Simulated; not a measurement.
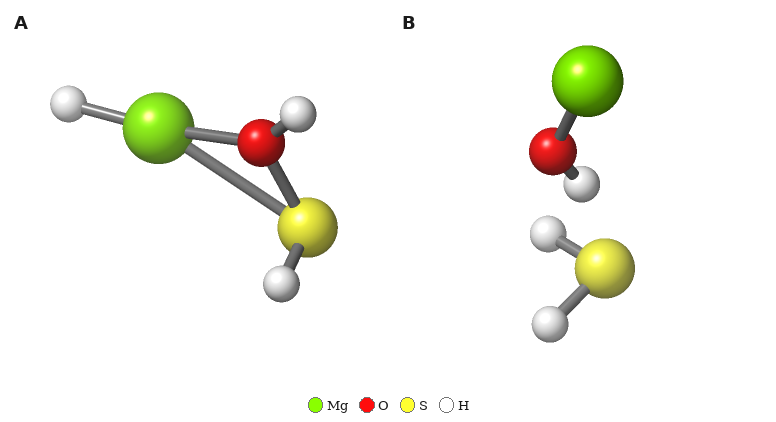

2 stationary structures of one formula. Charge +1, singlet. Geometries: PBE-D4/def2-SVP. Electronic energies: PBE-D4/def2-SVP, without zero-point energy. No frequency run is at hand to confirm each as a minimum.

**Which structure is the most stable?**

B is lowest; A lies 12.4 kcal/mol above it (C1).

Run times: of two timed runs behind this (inputs of 6 atoms), the shorter took 24 s of wall time and the longer 42 s, on 2 threads of Arm Neoverse V1. The hosts were shared with other jobs. The program was a development build.
